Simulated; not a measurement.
**What other settings do to the phonons of SiS2 (model cell, started as fluorite)**

Which inputs matter for the phonons of SiS2 (model cell, started as fluorite), and which break the run?

Program: an electronic-structure code. Level of theory: DFT PBEsol, scalar-relativistic, plane waves, PAW. Results are calculated unless marked as measured.

The structure was built from a prototype and need not be the compound's stable phase.

## Step 1: The structure

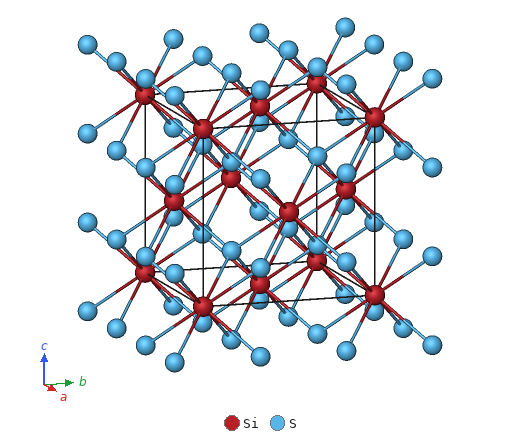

The cell as given, slightly off an axis (silicon red, sulfur blue). This picture shows the conventional cell, with its axes. Some periodic images of atoms are drawn too.

Coordinates:

```cif
data_structure
_symmetry_space_group_name_H-M 'Fm-3m'
_symmetry_Int_Tables_number 225
_cell_length_a 5.8402
_cell_length_b 5.8402
_cell_length_c 5.8402
_cell_angle_alpha 90.000
_cell_angle_beta 90.000
_cell_angle_gamma 90.000
_cell_volume 199.20
loop_
_atom_site_label
_atom_site_type_symbol
_atom_site_symmetry_multiplicity
_atom_site_Wyckoff_symbol
_atom_site_fract_x
_atom_site_fract_y
_atom_site_fract_z
_atom_site_occupancy
Si1 Si 4 a 0.00000 0.00000 0.00000 1
S1 S 8 c 0.25000 0.75000 0.75000 1
```

## Step 2: Linear response at the zone centre

The cell comes from relaxations at this level that are not shown. The zone centre comes first: it holds the modes that light can see, as far as symmetry allows. No field response is asked, since the mesh shows no gap.

File input.yaml:

```yaml
crystal:
  lattice:
    - [0.0, 2.9201004363, 2.9201004363]
    - [2.9201004363, 0.0, 2.9201004363]
    - [2.9201004363, 2.9201004363, 0.0]
  atoms:
    - { symbol: Si, position: [0.0, 0.0, 0.0] }
    - { symbol: S, position: [0.25, 0.25, 0.25] }
    - { symbol: S, position: [0.75, 0.75, 0.75] }
kpoints:
  mp_grid: { grid: [12, 12, 12] }
hamiltonian:
  xc: pbesol
scf:
  occupations: { method: methfessel_paxton, width: 0.15 }
output:
  eigenvalues: true
phonons:
  method: dfpt
```

Started as:

```sh
$ dft run input.yaml --threads 4 --pin off --max-ram 7168MiB --backend cpu --events-out ev --progress --plain --runs-dir out
```

Numbers of over 12 decimals in the logs are rounded to 6 here.

The program printed:

```text
zone centre: on kpoints.mp_grid the ground state, and the responses unless they are solved on pairs of k-points, stand on 163 of the mesh's 1728 k-points, reduced under 8 symmetry operations, with k and −k counted as one. Each operation leaves every solved displacement unchanged or reverses it
Engine: dft, x86_64-unknown-linux-gnu
Pseudopotentials: kind: paw
Pseudopotential: Si, paw, valence charge 4, recommended cutoff 420 eV (normal), Si.paw
Pseudopotential: S, paw, valence charge 6, recommended cutoff 420 eV (normal), S.paw
Functional definition: PBEsol
  exchange = pbesol_x
  correlation = pbesol_c
Crystal: 3 atoms, lattice volume = 49.799 Å³
Basis set: ecut = 420 eV, 941 PW (Γ), exchange–correlation on 60×60×60 points (8 copies of the dense FFT grid, shifted against one another)
Bands: 12, of which v1, the nominal top of the filled ones, is band 8 counted from 1 (7 counted from 0)
Symmetry: 48 space group operations
k-points: 163 of 1728 (irreducible under 8 space group operations, time reversal used)
Non-local potential: Si, projectors of the file, l = 0: 2, l = 1: 2, l = 2: 2
Non-local potential: S, projectors of the file, l = 0: 2, l = 1: 2, l = 2: 2
PAW form: soft (Blöchl's): semilocal exchange-correlation on the pseudo side does not see the compensation charge
PAW frozen core: Si, regenerated for the run's functional, and the local potential with it (the file was generated under x = pbe(κ = 0.804, μ = 0.219515), c = pbe(β = 0.066725))
PAW frozen core: S, regenerated for the run's functional, and the local potential with it (the file was generated under x = pbe(κ = 0.804, μ = 0.219515), c = pbe(β = 0.066725))
PAW one-centre angular grid: Si, 110 points (default); XC on 64 Gauss nodes
PAW one-centre angular grid: S, 110 points (default); XC on 64 Gauss nodes
Initial density: superposition of atomic densities (neutral atoms: chi_scale 0, normalization atom), corrected by the library's trained network
Initial wavefunctions: pseudopotential atomic-orbital guess
Functional: x = pbesol(κ = 0.804, μ = 0.123457), c = pbesol(β = 0.046)
SCF iter   1: F=—  HF=-2390.432754 eV  |F-HF|=—  |Δ(HF+E_count)|=         —  Δρ=5.95e-3  dr2=2.30e-2  ethr=1.77e-3  ⟨swp⟩=5.4  Hψ=12859  notcnv=0
preconditioner: auto → Kerker (q_TF=auto, 2.258 Å⁻¹)  [metal: Δε(μ)=0.012 eV  Ē_g=9.721 eV  σ=0.150 eV  W_gap=0.07  n_scr=14 (ndim 8)  ℏωp=21.0 eV  f_vac=0.002  D(μ)=2.00/eV (n_scr^D=14)]
SCF iter   2: F=—  HF=-2390.428013 eV  |F-HF|=—  |Δ(HF+E_count)|=   4.74e-3  S|Δr|=    0.00e0  Δρ=3.59e-3  dr2=9.20e-3  ethr=1.44e-4  ⟨swp⟩=1.1  Hψ=3269  notcnv=0
SCF iter   3: F=—  HF=-2390.425716 eV  |F-HF|=—  |Δ(HF+E_count)|=   2.30e-3  S|Δr|=    0.00e0  Δρ=6.09e-4  dr2=2.86e-4  ethr=5.75e-5  ⟨swp⟩=2.7  Hψ=3305  notcnv=0
SCF iter   4: F=—  HF=-2390.425804 eV  |F-HF|=—  |Δ(HF+E_count)|=   8.71e-5  S|Δr|=    0.00e0  Δρ=2.33e-4  dr2=5.21e-5  ethr=1.79e-6  ⟨swp⟩=2.5  Hψ=2959  notcnv=0
SCF iter   5: F=—  HF=-2390.425821 eV  |F-HF|=—  |Δ(HF+E_count)|=   1.70e-5  S|Δr|=    0.00e0  Δρ=5.75e-5  dr2=1.47e-6  ethr=3.25e-7  ⟨swp⟩=2.6  Hψ=3239  notcnv=0
SCF iter   6: F=—  HF=-2390.425825 eV  |F-HF|=—  |Δ(HF+E_count)|=   4.32e-6  S|Δr|=    0.00e0  Δρ=9.59e-6  dr2=4.38e-8  ethr=9.19e-9  ⟨swp⟩=2.2  Hψ=3175  notcnv=0
SCF iter   7: F=—  HF=-2390.425825 eV  |F-HF|=—  |Δ(HF+E_count)|=   9.51e-8  S|Δr|=    0.00e0  Δρ=1.07e-6  dr2=5.71e-10  ethr=2.74e-10  ⟨swp⟩=2.1  Hψ=3266  notcnv=0
SCF iter   8: F=-2390.425825 eV  HF=-2390.425825 eV  |F-HF|=1.82e-12  |Δ(HF+E_count)|=   1.14e-9  S|Δr|=    0.00e0  Δρ=9.35e-8  dr2=5.60e-12  ethr=1.00e-12  ⟨swp⟩=4.8  Hψ=10340  notcnv=0
SCF 1 converged in 8 iterations: F = -2390.425825 eV  dr2 = 5.60e-12
  greatest PAW one-centre occupation: 0.876 electrons in one spin orbital (limit 2), on the S atom at site 2 (counted from 0), in its partial waves of l = 0
DFPT response loops at Γ: preconditioner auto → Kerker (q_TF=auto, 2.258 Å⁻¹) (partly filled bands, converged f_vac=0.000); β = 1.00, the filter's whole step (`scf.mixing.beta` (0.50) is not read by the response loops under this deck's `scf.mixing.preconditioner`; to damp them name `kerker` or `kerker_dos`, under which they read `scf.mixing.beta`, and type it under 1.00, their step now; both keys bind the ground state too); Broyden in place of MSR1
SCF converged after 8 iterations
Stability not checked: this state was not tested for a lower state beside it, because cold or Methfessel-Paxton smearing, or corrected tetrahedra, fill the levels in a way that the test cannot read (fill_not_monotonic; see scf.lower_state_search)
Free energy (F): -2390.425825 eV
Harris-Foulkes:  -2390.425825 eV  (|F-HF|=1.82e-12)
Internal energy: -2390.425123 eV  (E = F + TS)
E sigma→0 (E₀):  -2390.425650 eV
Entropy (-TS):   -0.000702 eV (-0.234 meV/atom)
Fermi energy:    8.569182 eV
--- Per-component energies (eV) ---
  E_band       = 33.848360
  E_kinetic    = 254.139288
  E_local      = -180.288533  (includes V_loc(G=0)·N_el)
  E_nonlocal   = 82.621328
  E_hartree    = 55.654192
  E_xc         = -247.436935
  E_vxc        = -222.300478  (∫ρ·V_xc dr)
  E_paw        = -1666.237946  (= ΣΔE_a)
  E_vpaw       = -11.631655  (= ΣTr[D̂ρ^β])
  E_aug_tail   = 0.000010  (compensation charges beyond the density's cutoff)
  E_ewald      = -689.031986
  E_core_change = 0.155459  (= ΣΔE_core)
  E_smearing   = -0.000702  (= −TS)
  E_closure    = 0.000000  (closes the sum)
  Σ components = -2390.425825   (vs F -2390.425825, Δ=0.00e0)
--- Band table (eV; the first three rows and the last of 163) ---
  k-point 0: bands = [... 4 lower, 4.1302, 6.2931, 6.2931, 6.2931, 6.4135, 10.1726, 10.1726, 10.1726]
  k-point 1: bands = [... 4 lower, 4.0982, 5.4093, 6.2471, 6.2471, 7.6639, 10.1880, 10.1880, 10.2115]
  k-point 2: bands = [... 4 lower, 4.0255, 5.0988, 6.0838, 6.0838, 8.9090, 10.3675, 10.3675, 10.5676]
  k-point 162: bands = [... 4 lower, 4.7236, 4.7236, 8.5382, 8.9478, 9.4514, 11.0321, 13.9885, 13.9885]
--- Phonons (Γ-DFPT): 2 representative perturbations + reference, on 163 of 1728 k-points (Σ response iterations 6) ---
  k mesh reduced under 8 symmetry operations, with k and −k counted as one. Each operation leaves every solved displacement unchanged or reverses it
  ASR residual: 2.727e-5 → 0.000e0 eV/Å²; symmetrization residual: 1.073e-6 eV/Å²
  ASR residual per site (eV/Å²): 1.51e-5 2.73e-5 2.73e-5
  Γ frequencies (cm⁻¹): 0.00 0.00 0.00 100.52 100.52 100.52 216.49 216.49 216.49
  non-analytic LO–TO correction: not included (Born effective charges unavailable; polar crystals: no LO–TO splitting at Γ)
```

The job ended after 2.9 s (4 threads of AMD EPYC 9R45, shared host; peak memory 0.68 GiB).

This step gave:

- volume per atom: 16.60 Å³
- gap on the k-mesh: 0 eV
- sum-rule residual before enforcement: 2.73e-5 eV/Å²
- point group: m-3m
- highest optical mode at the zone centre (no LO-TO term): 216.5 cm⁻¹
- lowest optical zone-centre mode: 100.5 cm⁻¹

Patterns of degenerate modes are one choice out of their space. Modes at Γ, with each element's share of the kinetic energy:

| mode | frequency (cm⁻¹) | symmetry | Si % | S % |
| --- | --- | --- | --- | --- |
| 1 | 0.0 | acoustic | 30 | 70 |
| 2 | 0.0 | acoustic | 30 | 70 |
| 3 | 0.0 | acoustic | 30 | 70 |
| 4 | 100.5 | T1u | 70 | 30 |
| 5 | 100.5 | T1u | 70 | 30 |
| 6 | 100.5 | T1u | 70 | 30 |
| 7 | 216.5 | T2g | 0 | 100 |
| 8 | 216.5 | T2g | 0 | 100 |
| 9 | 216.5 | T2g | 0 | 100 |

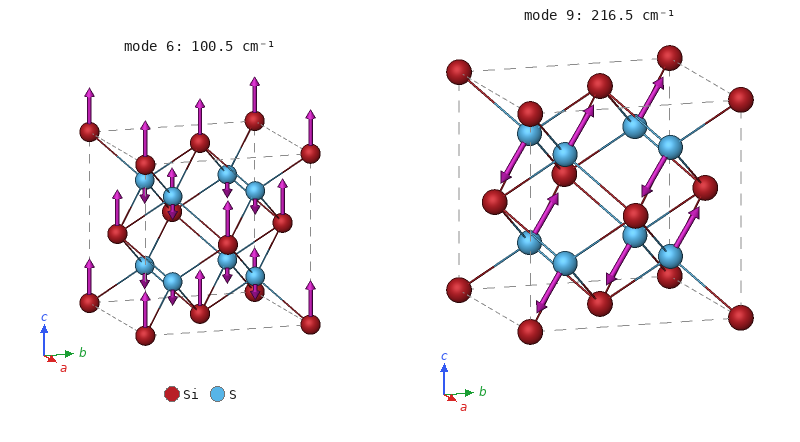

Displacement patterns of modes 6 and 9 at Γ; arrows are exaggerated. Some periodic images of atoms are drawn too.

Before it was imposed, the acoustic sum rule was missed by 2.7e-5 eV/Å². Small misses are needed for a sound result but don't prove that mesh and cutoff are converged. The lowest optical mode is real, 101 cm⁻¹.

## Step 3: The dispersion

Stability and thermal properties need the whole zone. Linear response on a 4×4×4 q mesh gives force constants as far as a supercell of that size would.

Edit input.yaml of step 2 so:

```diff
@@ -19 +19,8 @@
   method: dfpt
+  qmesh: [4, 4, 4]
+  temperatures: { t_max: 1000, t_step: 50 }
+  qpath:
+    path:
+      - [[0.0, 0.0, 0.0], [0.5, 0.0, 0.5], [0.625, 0.25, 0.625]]
+      - [[0.375, 0.375, 0.75], [0.0, 0.0, 0.0], [0.5, 0.5, 0.5], [0.5, 0.25, 0.75], [0.5, 0.0, 0.5]]
+    npoints: 10
```

The program printed:

```text
Warning: phonons: the dynamical matrix that this run interpolates holds no multipole term above the dipole-dipole one, and a site of this crystal is no centre of inversion, so its interpolated transverse optical and acoustic branches and sound speeds can stay off near Gamma, and the density of states and the thermodynamics with them. What a run solves at a wave vector of phonons.qpoints, Gamma apart, where the deck admits one, is free of this, and under fd what a larger phonons.supercell samples
[...]
Crystal: 3 atoms, lattice volume = 49.799 Å³
Basis set: ecut = 420 eV, 941 PW (Γ), exchange–correlation on 60×60×60 points (8 copies of the dense FFT grid, shifted against one another)
Bands: 12, of which v1, the nominal top of the filled ones, is band 8 counted from 1 (7 counted from 0)
Symmetry: 48 space group operations
k-points: 72 of 1728
[...]
SCF iter   1: F=—  HF=-2390.432629 eV  |F-HF|=—  |Δ(HF+E_count)|=         —  Δρ=5.95e-3  dr2=2.30e-2  ethr=1.77e-3  ⟨swp⟩=5.4  Hψ=5661  notcnv=0
[...]
SCF iter   8: F=-2390.425825 eV  HF=-2390.425825 eV  |F-HF|=4.55e-13  |Δ(HF+E_count)|=   1.16e-9  S|Δr|=    0.00e0  Δρ=9.07e-8  dr2=5.12e-12  ethr=1.00e-12  ⟨swp⟩=4.8  Hψ=4541  notcnv=0
SCF 1 converged in 8 iterations: F = -2390.425825 eV  dr2 = 5.12e-12
[...]
iter 1 solved again at ethr=2.64e-7 eV; its pass at ethr=3.10e-3 eV (dr2=4.23e-5 eV) is discarded
SCF iter   1: F=—  HF=-2390.425824 eV  |F-HF|=—  |Δ(HF+E_count)|=         —  Δρ=3.02e-7  dr2=3.36e-11  ethr=2.64e-7  ⟨swp⟩=3.1  Hψ=8292  notcnv=0
eigensolver tolerance schedule: the retry pair's looser diagonalisation over-reported the residual by 1255924.23 of it (diagonalisation noise at an unbounded share of the residual, at the tolerance the schedule requests for it); recorded, not acted on — ethr = c·dr2/N_el stays at c = 1.0e-1
[...]
SCF iter   2: F=—  HF=-2390.425825 eV  |F-HF|=—  |Δ(HF+E_count)|=   1.43e-6  S|Δr|=    0.00e0  Δρ=1.57e-7  dr2=1.08e-11  ethr=1.00e-12  ⟨swp⟩=3.4  Hψ=2102  notcnv=0
SCF iter   3: F=-2390.425825 eV  HF=-2390.425825 eV  |F-HF|=2.73e-12  |Δ(HF+E_count)|=  2.73e-12  S|Δr|=    0.00e0  Δρ=1.13e-7  dr2=5.96e-12  ethr=1.00e-12  ⟨swp⟩=3.2  Hψ=2446  notcnv=0
SCF 2 converged in 3 iterations: F = -2390.425825 eV  dr2 = 5.96e-12
phonons: the bands overlap, so this run is a metal and interpolates without the dipole-dipole term. If the crystal is really an insulator or semiconductor, its LO-TO splitting is missing
NSCF: frozen V_eff on 72 k-points
[...]
DFPT response loops at q = (0, 0, 0) (fractional): preconditioner auto → Kerker (q_TF=auto, 2.258 Å⁻¹) (partly filled bands, converged f_vac=0.000); β = 1.00, the filter's whole step (`scf.mixing.beta` (0.50) is not read by the response loops under this deck's `scf.mixing.preconditioner`; to damp them name `kerker` or `kerker_dos`, under which they read `scf.mixing.beta`, and type it under 1.00, their step now; both keys bind the ground state too); Broyden in place of MSR1
[...]
SCF converged after 8 iterations
[...]
Free energy (F): -2390.425825 eV
[...]
Internal energy: -2390.425123 eV  (E = F + TS)
E sigma→0 (E₀):  -2390.425650 eV
Entropy (-TS):   -0.000702 eV (-0.234 meV/atom)
Fermi energy:    8.569182 eV
[...]
--- Band table (eV; the first three rows and the last of 72) ---
  k-point 0: bands = [... 4 lower, 4.1302, 6.2931, 6.2931, 6.2931, 6.4135, 10.1726, 10.1726, 10.1726]
  k-point 1: bands = [... 4 lower, 4.0982, 5.4093, 6.2471, 6.2471, 7.6639, 10.1880, 10.1880, 10.2115]
  k-point 2: bands = [... 4 lower, 4.0255, 5.0988, 6.0838, 6.0838, 8.9090, 10.3675, 10.3675, 10.5676]
  k-point 71: bands = [... 4 lower, 4.7236, 4.7236, 8.5382, 8.9478, 9.4514, 11.0321, 13.9885, 13.9885]
--- Phonons (Γ-DFPT): 2 representative perturbations + reference (Σ response iterations 6) ---
  ASR residual: 2.742e-5 → 0.000e0 eV/Å²; symmetrization residual: 9.976e-7 eV/Å²
  ASR residual per site (eV/Å²): 1.48e-5 2.74e-5 2.74e-5
  Γ frequencies (cm⁻¹): 0.00 0.00 0.00 100.52 100.52 100.52 216.49 216.49 216.49
--- Phonons (arbitrary-q DFPT): 8 irreducible q on the 4×4×4 mesh ---
  q = [0.0000, 0.0000, 0.0000] (star 1, of the zone-centre solve; hermiticity 6.78e-7, symmetrization 1.24e-14): 0.00 0.00 0.00 100.52 100.52 100.52 216.49 216.49 216.49
  q = [0.0000, 0.0000, 0.2500] (star 8, 2 solved perturbations on 936 of 1728 k-point pairs; hermiticity 7.37e-7, symmetrization 1.56e-13): -129.76 -40.28 -40.28 -29.37 44.85 44.85 129.83 163.12 163.12
[...]
q = [0.0000, 0.2500, 0.2500] (star 6, 4 solved perturbations in 1608 linear systems a pass and spin channel, the states on 510 of 1728 k-point pairs; hermiticity 6.50e-7, symmetrization 5.65e-14): -96.31 -96.31 -95.62 11.11 11.11 76.80 111.44 209.39 209.39
[...]
sum rule: each row above includes the acoustic sum rule's correction from the zone centre's row sums; it moved no ω² by more than (0.48 cm⁻¹)²
  mesh force constants: q→R imaginary residual 2.44e-17; ASR residual 2.742e-5 → 0.000e0 eV/Å²; symmetrization residual 7.772e-16 eV/Å²
  interpolated dispersion: 62 rows × 9 modes
  density of states and harmonic sums: on the 20×20×20 q-mesh, interpolated from the force constants of a 4×4×4 supercell (no non-analytic term)
  largest difference from the sums on the solved wave vectors: F 1.25e-2 eV, S 1.28e-5 and C_V 2.35e-6 eV/K
  zero-point energy: 0.044620 eV/cell   skipped modes (ω ≤ 0): 915, of them read as no rigid motion or as one in doubt: 912 (3.586e0 modes/cell left out, lowest -370.06 cm⁻¹)   left out of the sums: 3.98e-1 of the cell's modes: C_V's classical limit lies that fraction below 3 k_B per atom; for a crystal, a wire or a layer, F and S can be off by more, and a phonons.interpolated_qmesh denser along its periods is the remedy for the sampling
```

The job ended after 76 s (4 threads; peak memory 2.4 GiB).

This step gave:

```yaml
sum_rule_residual_before_enforcement: 2.74e-5 eV/Å²
lowest_frequency_on_the_path: -370.1 cm⁻¹
highest_frequency_on_the_path_or_at_a_solved_wavevector: 223.2 cm⁻¹
lowest_mode_on_the_q_mesh_acoustic_modes_at_gamma_apart: -370.1 cm⁻¹
```

Frequencies (cm⁻¹) solved at each irreducible wavevector; negative means imaginary. Frequencies by wavevector, by row:

| q in reciprocal lattice units | star | mode 1 | mode 2 | mode 3 | mode 4 | mode 5 | mode 6 | mode 7 | mode 8 | mode 9 |
| --- | --- | --- | --- | --- | --- | --- | --- | --- | --- | --- |
| 0 0 0 | 1 | 0 | 0 | 0 | 100.5 | 100.5 | 100.5 | 216.5 | 216.5 | 216.5 |
| 0 0 0.25 | 8 | -129.8 | -40.3 | -40.3 | -29.4 | 44.9 | 44.9 | 129.8 | 163.1 | 163.1 |
| 0 0 -0.5 | 4 | -149.8 | -12.3 | -12.3 | 89.2 | 98.5 | 98.5 | 162.2 | 162.2 | 164.1 |
| 0 0.25 0.25 | 6 | -96.3 | -96.3 | -95.6 | 11.1 | 11.1 | 76.8 | 111.4 | 209.4 | 209.4 |
| 0 0.25 -0.5 | 24 | -261.6 | -168.2 | -123.8 | -44.9 | 63.1 | 119.6 | 167.8 | 193.2 | 209.9 |
| 0 0.25 -0.25 | 12 | -152.2 | -99.7 | -21.6 | 25 | 97.9 | 117.2 | 121 | 146.1 | 211.4 |
| 0 -0.5 -0.5 | 3 | -370.1 | -141.2 | -141.2 | -85.2 | -85.2 | 110.3 | 200.2 | 200.2 | 223.2 |
| 0.25 -0.5 -0.25 | 6 | -268.1 | -177 | -81.1 | 81.3 | 81.3 | 100.1 | 100.1 | 189.8 | 191.6 |

Symmetry leaves 8 wavevectors to solve. The lowest mode among them, the acoustic zeros apart, lies at q = (0, -0.5, -0.5) and is imaginary, 370.1i cm⁻¹, so the energy falls along it.

## Step 4: Test: a larger cell

The change under test: a larger cell. A larger cell should soften most modes. Against the base run the input also has a 2×2×2 q mesh and a cap on SCF iterations.

Edit input.yaml of step 3 so:

```diff
@@ -2,5 +2,5 @@
   lattice:
-    - [0.0, 2.9201004363, 2.9201004363]
-    - [2.9201004363, 0.0, 2.9201004363]
-    - [2.9201004363, 2.9201004363, 0.0]
+    - [0.0, 3.0953064625, 3.0953064625]
+    - [3.0953064625, 0.0, 3.0953064625]
+    - [3.0953064625, 3.0953064625, 0.0]
   atoms:
@@ -15,2 +15,3 @@
   occupations: { method: methfessel_paxton, width: 0.15 }
+  max_iter: 90
 output:
@@ -19,3 +20,3 @@
   method: dfpt
-  qmesh: [4, 4, 4]
+  qmesh: [2, 2, 2]
   temperatures: { t_max: 1000, t_step: 50 }
```

The program printed:

```text
[...]
Crystal: 3 atoms, lattice volume = 59.312 Å³
Basis set: ecut = 420 eV, 1211 PW (Γ), exchange–correlation on 60×60×60 points (8 copies of the dense FFT grid, shifted against one another)
Bands: 12, of which v1, the nominal top of the filled ones, is band 8 counted from 1 (7 counted from 0)
Symmetry: 48 space group operations
k-points: 72 of 1728
[...]
SCF iter   1: F=—  HF=-2390.084973 eV  |F-HF|=—  |Δ(HF+E_count)|=         —  Δρ=4.78e-3  dr2=1.72e-2  ethr=1.77e-3  ⟨swp⟩=6.0  Hψ=5701  notcnv=0
[...]
SCF iter   8: F=-2390.081303 eV  HF=-2390.081303 eV  |F-HF|=6.37e-12  |Δ(HF+E_count)|=  8.54e-10  S|Δr|=    0.00e0  Δρ=5.31e-8  dr2=1.15e-12  ethr=1.00e-12  ⟨swp⟩=6.2  Hψ=3960  notcnv=0
SCF 1 converged in 8 iterations: F = -2390.081303 eV  dr2 = 1.15e-12
[...]
SCF iter   4: F=-2390.081303 eV  HF=-2390.081303 eV  |F-HF|=5.46e-12  |Δ(HF+E_count)|=  1.27e-11  S|Δr|=    0.00e0  Δρ=1.02e-7  dr2=8.76e-12  ethr=1.00e-12  ⟨swp⟩=2.0  Hψ=2178  notcnv=0
SCF 2 converged in 4 iterations: F = -2390.081303 eV  dr2 = 8.76e-12
[...]
SCF converged after 8 iterations
[...]
Free energy (F): -2390.081303 eV
[...]
Internal energy: -2390.079279 eV  (E = F + TS)
E sigma→0 (E₀):  -2390.080797 eV
Entropy (-TS):   -0.002024 eV (-0.675 meV/atom)
Fermi energy:    6.125793 eV
[...]
--- Band table (eV; the first three rows and the last of 72) ---
  k-point 0: bands = [... 4 lower, 2.6217, 2.9249, 4.3707, 4.3707, 4.3707, 8.0032, 8.0032, 8.0032]
  k-point 1: bands = [... 4 lower, 2.5955, 2.7603, 4.3331, 4.3331, 5.0504, 8.0398, 8.0540, 8.0540]
  k-point 2: bands = [... 4 lower, 2.5347, 2.8394, 4.2082, 4.2082, 6.0527, 8.2593, 8.2593, 8.3015]
  k-point 71: bands = [... 4 lower, 2.9498, 2.9498, 5.9501, 6.4448, 6.7892, 9.1277, 10.8027, 10.8027]
[...]
ASR residual: 2.146e-5 → 0.000e0 eV/Å²; symmetrization residual: 9.139e-7 eV/Å²
  ASR residual per site (eV/Å²): 2.15e-5 1.13e-7 1.13e-7
  Γ frequencies (cm⁻¹): -145.66 -145.66 -145.66 0.00 0.00 0.00 126.66 126.66 126.66
--- Phonons (arbitrary-q DFPT): 3 irreducible q on the 2×2×2 mesh ---
[...]
interpolated dispersion: 62 rows × 9 modes
[...]
```

Run time: 16 s. Hardware: 4 threads; peak memory 1.1 GiB; 58 s of CPU time.

The run finished. A setting was moved off its sound value on purpose, so it serves as a test and not as the result.

The fault put into the input: a cell 6 % too long on each side.

[end of part 1 of 2]

[Logs are printed without paths, hosts, clocks, repeated set-up lines and the standing remarks that a program may print on its own settings, such as how far it seeks lower states.]

[Hosts, paths, dates, database ids (printed as entryN), source tags and the programs' standing remarks are cut or masked in the printed files.]
